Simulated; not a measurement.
The calculation's input:

```
crystal:
  periodic: [false, false, false]
  atoms:
    - {symbol: In, position_ang: [-0.289259, -1.438521, 2.147509]}
    - {symbol: In, position_ang: [-1.778279, -0.084509, -2.191042]}
    - {symbol: In, position_ang: [1.786756, 1.921456, 0.768947]}
    - {symbol: N, position_ang: [0.129204, -0.142183, -0.207186]}
    - {symbol: N, position_ang: [0.036478, 0.896998, -1.036117]}
    - {symbol: N, position_ang: [1.087093, -0.261557, 0.678604]}
    - {symbol: N, position_ang: [-0.971984, -0.891684, -0.160715]}
basis:
  gaussian: {orbitals: def2-TZVPD, initial_orbitals: start.molden}
total_charge: -1
magnetization: {spin_polarized: true, initial_magnetization: 2}
hamiltonian: {xc: pbe0, dispersion: d4}
scf: {omitted_lower_state_checks: [starts]}
output: {orbitals: {seedname: orbitals}}
```

Launched as:

```sh
dft run in.yaml --threads 4 --pin off --events-out ev --progress --plain --max-ram 8704MiB
```

Geometry: B3LYP-D4/def2-SVPD; core potentials replace the inner electrons of In; the highest occupied orbital lies above zero, a sign that basis and functional describe the outermost electron poorly.

The calculation used an electronic-structure code, UKS PBE0-D4/def2-TZVPD.

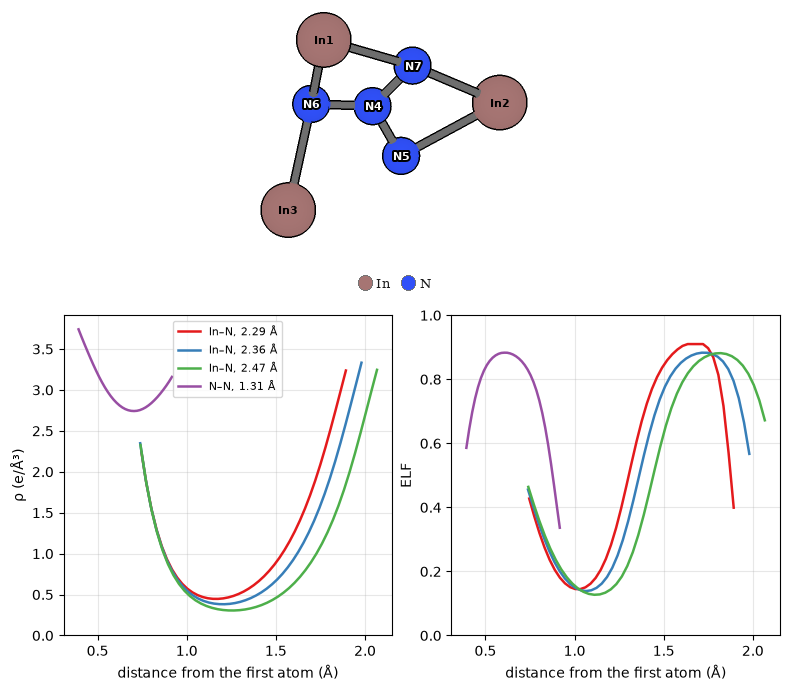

In3N4 (charge −1, triplet). Electron density and electron localisation function along straight lines between neighbouring atoms. The curves leave out the atomic cores. The structure is drawn too.

> Compare the contacts.

In–N (2.29 Å): ρ at the midpoint is about 0.45 e/Å³; the ELF peaks at about 0.90 in the valence shell of N, 0.7 Å from its nucleus, and drops to about 0.15 between the two atoms.
In–N (2.36 Å): ρ at the midpoint is about 0.38 e/Å³; the ELF peaks at about 0.90 in the valence shell of N, 0.7 Å from its nucleus, and drops to about 0.15 between the two atoms.
In–N (2.47 Å): ρ at the midpoint is about 0.31 e/Å³; the ELF peaks at about 0.90 in the valence shell of N, 0.6 Å from its nucleus, and drops to about 0.15 between the two atoms.
N–N (1.31 Å): ρ is about 2.8 e/Å³ halfway; the ELF peaks at about 0.90 between the atoms, as expected for localised, covalent bonding.

The PBE0-D4/def2-TZVPD single point behind this (7 atoms in its input) took 28 s on 4 threads of Arm Neoverse V2. The host was shared, and the program was a development build.
